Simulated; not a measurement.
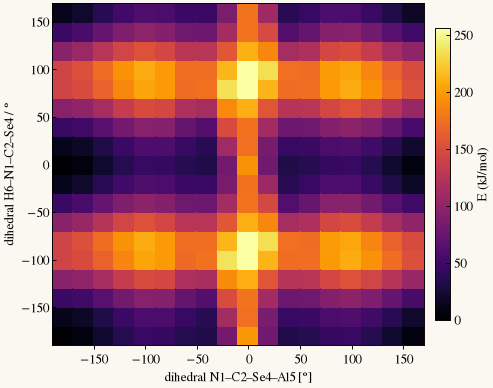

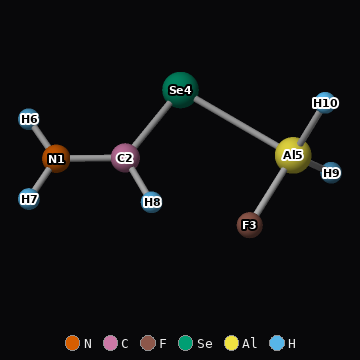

Energy landscape of CH5AlFNSe. Coordinates scanned: (1) dihedral N1–C2–Se4–Al5; (2) dihedral H6–N1–C2–Se4. Nothing is relaxed (all other coordinates rigid). Grid: 18 × 18 points. Points are written as (first, second). Energies are in kJ/mol, from the lowest grid point. Energies and slopes of some neighbouring points disagree (a jump in structure or state, or too coarse a mesh). The calculation used an electronic-structure code, RKS PBE-D4/def2-SVP.

In the figure: one coloured cell a grid point. The second picture is the structure at the lowest point.

Q: Describe this landscape.

A: The lowest grid point is at (−180°, 0°). Some other grid points that lie below all their computed neighbours, which need not make them true minima: (−180°, −180°) (0.04 kJ/mol higher); (40°, 0°) (33 kJ/mol higher); (40°, −180°) (33 kJ/mol higher). The highest grid point, (0°, −80°), lies 256 kJ/mol above the lowest. At the lowest point F3···H8 is 1.97 Å, a hydrogen-bond distance.

The input of one point:

```yaml
crystal:
  periodic: [false, false, false]
  atoms:
    - { symbol: "N", position_ang: [-1.818837, 0.90419, 1.120517] }
    - { symbol: C, position_ang: [-0.765802, 0.39132, 0.489989] }
    - { symbol: F, position_ang: [0.246222, -0.967223, -1.790059] }
    - { symbol: Se, position_ang: [0.943679, 0.413252, 1.098313] }
    - { symbol: Al, position_ang: [1.798963, -0.85387, -1.038177] }
    - { symbol: H, position_ang: [-1.722305, 1.363896, 2.030428] }
    - { symbol: H, position_ang: [-2.752609, 0.850427, 0.708026] }
    - { symbol: H, position_ang: [-0.943576, -0.093222, -0.492994] }
    - { symbol: H, position_ang: [2.774945, 0.223094, -1.717021] }
    - { symbol: H, position_ang: [2.330086, -2.239616, -0.42901] }
basis:
  gaussian: { orbitals: def2-SVP }
hamiltonian:
  xc: pbe
  dispersion: d4
output:
  forces: true
```

Time for the 324 points that were run: 28 min on 1 thread of Arm Neoverse V1 (shared host).
